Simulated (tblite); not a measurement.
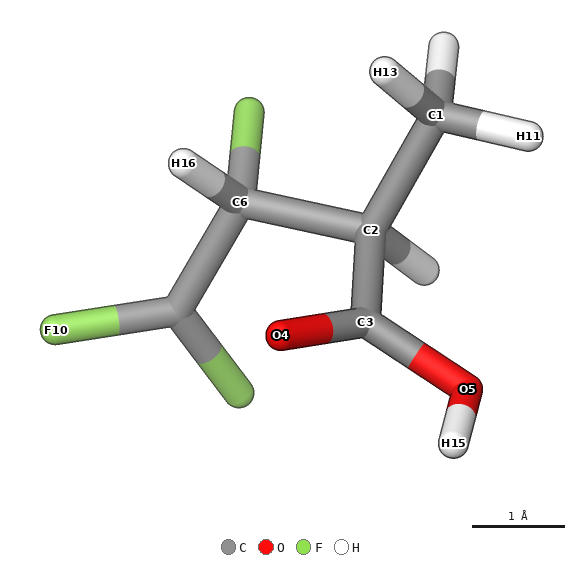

This is the input geometry for a relaxation of C$_{5}$H$_{6}$F$_{3}$O$_{2}$ (multiplicity 2). The picture is a stick view, seen at a tilt.

The calculation used GFN2-xTB geometry optimisation, gas phase in tblite.

```xyz
16

C     1.0933    1.4626   -0.0480
C     0.2475    0.2234   -0.3455
C     0.8974   -0.9625    0.3528
O     0.6073   -1.3889    1.4437
O     1.8716   -1.5155   -0.3742
C    -1.1908    0.3828    0.1530
F    -1.6989    1.5162   -0.4241
C    -2.0538   -0.7751   -0.1832
F    -1.9377   -1.3959   -1.3843
F    -2.9748   -1.2284    0.7079
H     2.1139    1.3330   -0.3920
H     0.6663    2.3381   -0.5548
H     1.1161    1.6813    1.0370
H     0.2479    0.0400   -1.4212
H     2.2057   -2.2450    0.1698
H    -1.2186    0.5428    1.2518
```

Predict the outcome.

Answer. O4 moves most after the best rigid fit: 0.59 Å. Largest moves by element: O 0.59 Å, F 0.34 Å, H 0.29 Å, C 0.25 Å. Some distances before and after: C6–F7 1.370 → 1.404 Å, C8–F10 1.359 → 1.331 Å, C8–F9 1.357 → 1.336 Å, C1–H13 1.107 → 1.088 Å. Bond angles that change, for instance: F9–C8–F10 119.1° → 110.5°, C3–O5–H15 104.9° → 110.7°, C1–C2–C3 107.8° → 110.6°. Among other motions, groups turn about C2–C3 by about 25°. Over 103 geometry steps the energy falls by 0.193 eV.

The structure at the end:

```xyz
16

C     1.1113    1.4385   -0.0270
C     0.2531    0.2142   -0.3520
C     0.8569   -1.0377    0.2553
O     0.3109   -1.7327    1.0700
O     2.0750   -1.2848   -0.2161
C    -1.1789    0.3895    0.1656
F    -1.7720    1.4377   -0.5558
C    -1.9631   -0.8597    0.0365
F    -1.9635   -1.5159   -1.1267
F    -3.1539   -0.9529    0.6241
H     2.1111    1.3089   -0.4305
H     0.6629    2.3248   -0.4678
H     1.1797    1.5786    1.0495
H     0.2179    0.0799   -1.4386
H     2.4435   -2.0876    0.1874
H    -1.1985    0.7081    1.2146
```

The end point in the same view:

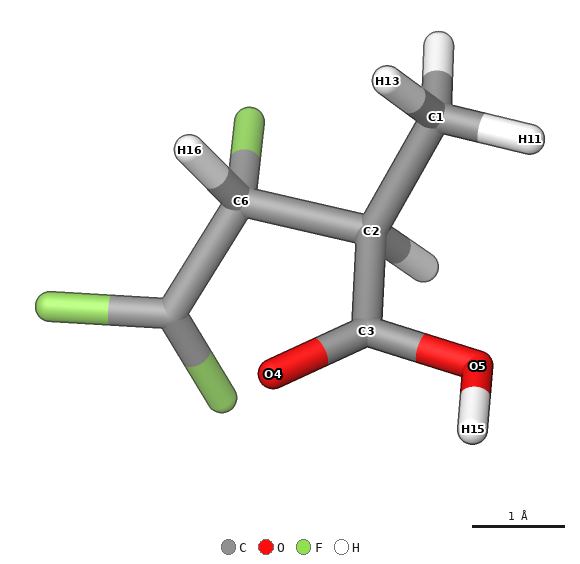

Run time: the GFN2-xTB geometry optimisation behind this (16 atoms in its input) needed 0.68 s (wall time) on one thread of Arm Neoverse V1, with a peak memory of 0.18 GiB. The host was shared with other jobs.
